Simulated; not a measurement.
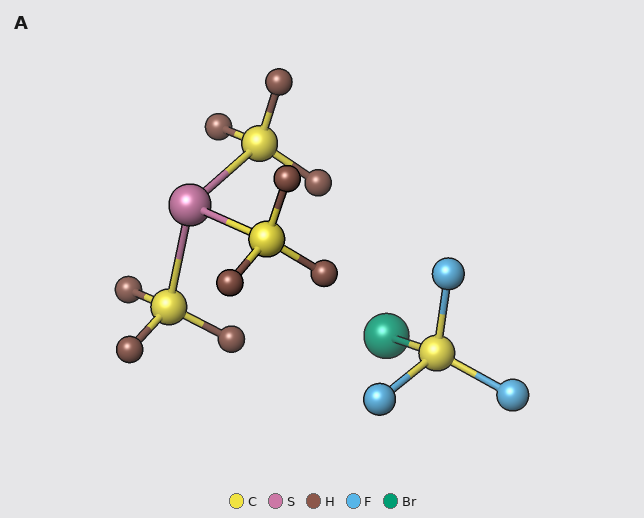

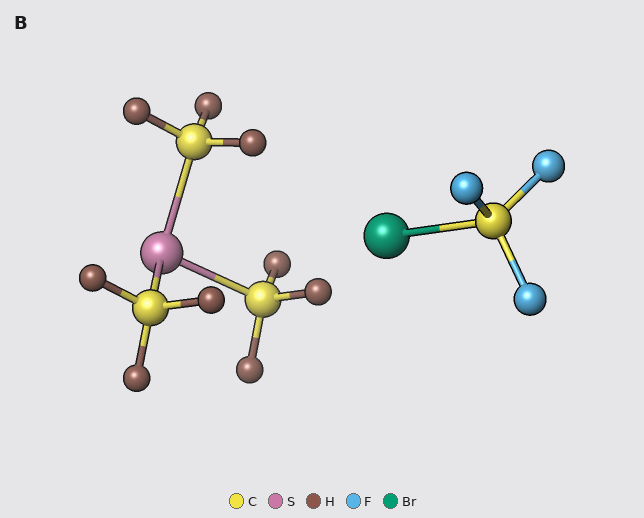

2 stationary structures of one formula. State: charge +1, singlet. Geometries: PBE-D4/def2-SVP. Electronic energies: PBE-D4/def2-SVP, without zero-point energy. No frequency run is at hand to confirm each as a minimum.

Question: Are they conformers, stereoisomers or constitutional isomers?

Answer: They are conformers of C4H9BrF3S(+): `C[S+](C)C.FC(F)(F)Br`.

Question: Rank them by energy, lowest first.

Answer: A is lowest; B lies 18.3 kJ/mol above it.

Run times: of two timed runs behind this (inputs of 18 atoms), the shorter took 5.5 s of wall time and the longer 25 s, on one NVIDIA H100 GPU, with 11 threads (processor not recorded). The program was a development build.
